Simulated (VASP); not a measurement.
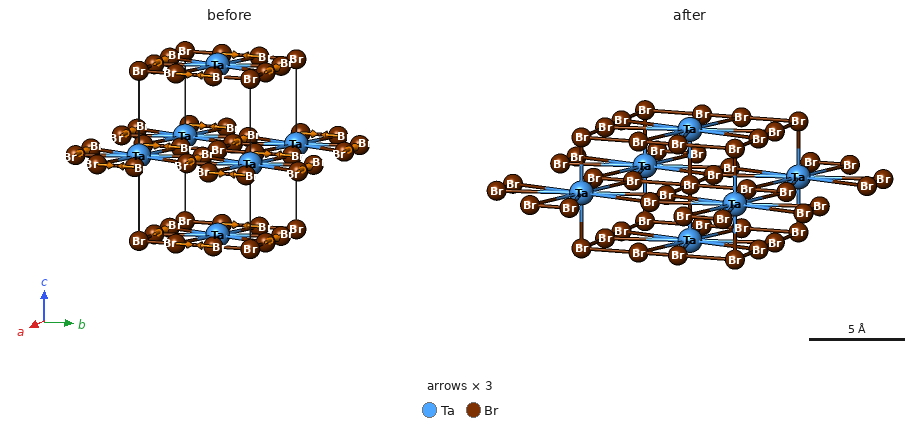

The structure of a crystal of TaBr₅ (a generated structure, set up in I4/mmm) before (left) and after (right) a relaxation, at one scale. The orange arrows give the displacements (the part carried along by the change of the cell is left out), magnified 3 times.

Style: ball-and-stick. Shown: the conventional cell (2 times the calculation's cell), slightly off an axis. Lengths and directions refer to the drawn axes.

The run lets cell and atoms move.

Level of theory: Kohn-Sham DFT of a periodic cell, PBE, VASP PAW PBE potentials, recommended (VASP).

Input file:
```
SYSTEM = TaBr5
PREC = Normal
ENCUT = 520
EDIFF = 1E-4
ISMEAR = 0
SIGMA = 0.15
LREAL = .FALSE.
LASPH = .TRUE.
NELM = 60
ALGO = Fast
ISIF = 3
LWAVE = .FALSE.
LCHARG = .FALSE.
GGA = PE
IBRION = 2
NSW = 24
EDIFFG = -0.08
```

Command:
```bash
cat potpaw_PBE.64/Ta_pv/POTCAR potpaw_PBE.64/Br/POTCAR > POTCAR
mpirun -np 1 vasp_std > vasp.out
```

What changed between the two?

The relaxation stopped without meeting its thresholds, so the last structure isn't shown to be converged. The energy falls by 1867 meV per atom in 23 geometry steps. The largest force component goes from 1.8 to 1.3 eV/Å. The pressure goes from 34.00 to 1.07 GPa. The largest moves relative to the cell, 0.35 Å, are those of Br atoms. Ta stays in place. The volume changes by +23.9 %, with a = b 6.400 → 8.819 Å (+37.8 %), c 9.179 → 5.990 Å (−34.7 %). Among the contacts that change: Br–Br 3.004 → 4.636 Å, Br–Ta 4.589 → 2.995 Å, Br–Ta 3.376 → 4.553 Å, Br–Br 2.124 → 3.278 Å. New bonds form: Br–Ta (4.59 → 2.99 Å). The space group stays I4/mmm (No. 139). At step 16 the optimiser overshot: the energy rose above the start, and later steps came back. The volume changes by over a tenth within one run on a fixed set of plane waves, so the end point should be relaxed again from the new cell. It ran on 1 thread of Intel(R) Xeon(R) Platinum 8488C (Sapphire Rapids), with other jobs on the host.

Limits of the set-up: layers or molecules are held without a dispersion correction, so their spacing is unreliable.

Cost: the PBE cell relaxation behind this (6 atoms in its input) lasted 7.5 min of wall time on one MPI rank of Intel Xeon Platinum 8488C (Sapphire Rapids). The machine was shared with other jobs, which can slow a run.
